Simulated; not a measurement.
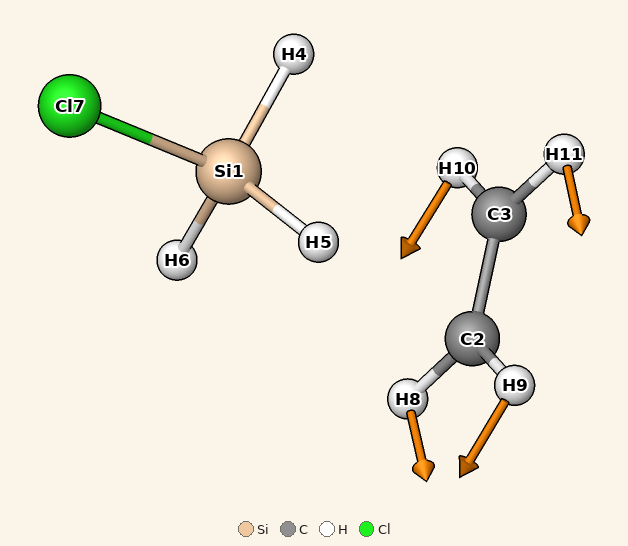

The arrows show one normal mode. Harmonic vibrations computed with RKS PBE0-D4/def2-TZVP at a stationary point of the same level. It is a saddle point of order 1.

**What kind of motion is it?**

Mostly H–C–H bending.

**At what wavenumber does it lie?**

1467 cm⁻¹; it is mode 19 of 27 counted from the lowest.

Time and hardware: the PBE0-D4/def2-TZVP vibrational analysis behind this (11 atoms in its input) took 99 s of wall time on 4 threads of Arm Neoverse V2. The host was shared with other jobs. The program was a development build.
